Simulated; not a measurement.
Run report: LuSb, single-point calculation

System: LuSb (4 atoms in the cell).
Method: DFT, PBE, plane waves, PAW.

The structure was built on a prototype by a generator; it need not be a known phase. The run did not end well. Figures and captions count atoms from 1; the log counts them from 0 in places.

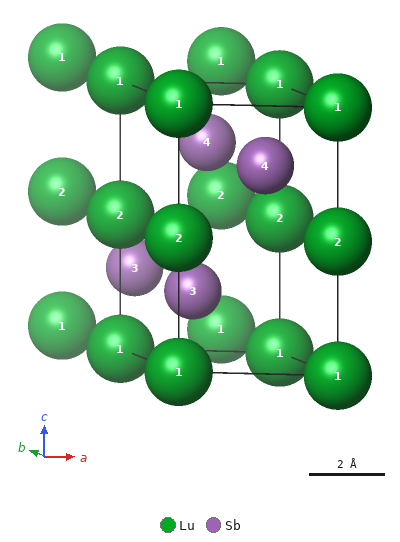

*The structure (spheres-only view of the cell of the calculation, repeated 1 × 2 × 1, seen slightly off an axis; atoms are numbered from 1 in the order of the input). An atom can appear more than once, as a periodic image.*

**Input file**
```yaml
crystal:
  lattice:
    - [4.299627981068, -2.886733013085e-11, 0.0]
    - [-2.149813990509, 3.723587058442, 0.0]
    - [0.0, 0.0, 7.2454871474]
  atoms:
    - { symbol: Lu, position: [0.0, 0.0, 0.0] }
    - { symbol: Lu, position: [0.0, 0.0, 0.5] }
    - { symbol: Sb, position: [0.3333333333333, 0.6666666666667, 0.25] }
    - { symbol: Sb, position: [0.6666666666667, 0.3333333333333, 0.75] }
  symmetry: { detect: false }
basis:
  ecutwfc: 420
  ecutrho_ratio: 4
kpoints:
  mp_grid: { grid: [12, 12, 9] }
hamiltonian:
  xc: pbe
scf:
  occupations: { method: gaussian, width: 0.05 }
output:
  forces: true
  stress: true
```

Run on 2 threads of Arm Neoverse V2, 24 GiB of memory available, shared host.

Launch command:
```bash
dft run input.yaml --threads 2 --pin off --max-ram 2662MiB --backend cpu --events-out ev --progress --plain --runs-dir out
```

**The program's output**
```
Engine: dft, aarch64-unknown-linux-gnu
Pseudopotentials: kind: paw
Pseudopotential: Lu, paw, valence charge 25, recommended cutoff 420 eV (normal), Lu.paw
Pseudopotential: Sb, paw, valence charge 15, recommended cutoff 420 eV (normal), Sb.paw
Functional definition: PBE
  parameter kappa = 0.804
  parameter beta = 0.06672455060314922
  exchange = pbe_x(kappa = kappa, mu = beta*pi^2/3)
  correlation = pbe_c(beta = beta)
Crystal: 4 atoms, lattice volume = 116.001 Å³
Basis set: ecut = 420 eV, 2251 PW (Γ), exchange–correlation on 60×60×100 points (8 copies of the dense FFT grid, shifted against one another)
Bands: 46, of which v1, the nominal top of the filled ones, is band 40 counted from 1 (39 counted from 0)
Symmetry: 1 space group operations
k-points: 650 of 1296 (time reversal used)
Non-local potential: Lu, projectors of the file, l = 0: 3, l = 1: 2, l = 2: 2, l = 3: 3
Non-local potential: Sb, projectors of the file, l = 0: 2, l = 1: 2, l = 2: 2, l = 3: 2
PAW form: soft (Blöchl's): semilocal exchange-correlation on the pseudo side does not see the compensation charge
PAW one-centre angular grid: Lu, 590 points (default); XC on 64 Gauss nodes
PAW one-centre angular grid: Sb, 590 points (default); XC on 64 Gauss nodes
Initial density: superposition of atomic densities (neutral atoms: chi_scale 0, normalization atom), corrected by the library's trained network
Initial wavefunctions: pseudopotential atomic-orbital guess
Functional: x = pbe(κ = 0.804, μ = 0.2195149727645171), c = pbe(β = 0.06672455060314922)
SCF iter   1: F=—  HF=-42437.720216 eV  |F-HF|=—  |Δ(HF+E_count)|=         —  Δρ=1.49e-3  dr2=2.01e-3  ethr=1.77e-3  ⟨swp⟩=8.1  Hψ=130294  notcnv=0  defer=6
preconditioner: auto → LDOS  [metal: Δε(μ)=0.040 eV  Ē_g=16.802 eV  σ=0.050 eV  W_gap=0.39  n_scr=34 (ndim 8)  ℏωp=30.1 eV  f_vac=0.014  D(μ)=0.66/eV (n_scr^D=2)  β→1.0]
SCF iter   2: F=—  HF=-42437.717310 eV  |F-HF|=—  |Δ(HF+E_count)|=   2.91e-3  Δρ=1.15e-3  dr2=7.78e-4  ethr=2.51e-6  ⟨swp⟩=3.4  Hψ=93731  notcnv=0  defer=713
```

**What the run reported**

| quantity | value |
| --- | --- |
| outcome | stopped at the time limit |
| space group (tolerance 0.01 Å) | P6₃/mmc (194) |
| wall time | 70 s (CPU time 2.3 min) |
| peak memory | 2.1 GiB |

**Diagnosis**

Settings chosen away from the usual ones: kpoints.mp_grid.grid = [12, 12, 9], crystal.symmetry = {"detect": false}. The run was cut off by its time limit, so the output is incomplete. The program warns: Warning: RAYON_NUM_THREADS=2 ignored (pool sized by the plan → 2); use --threads N.
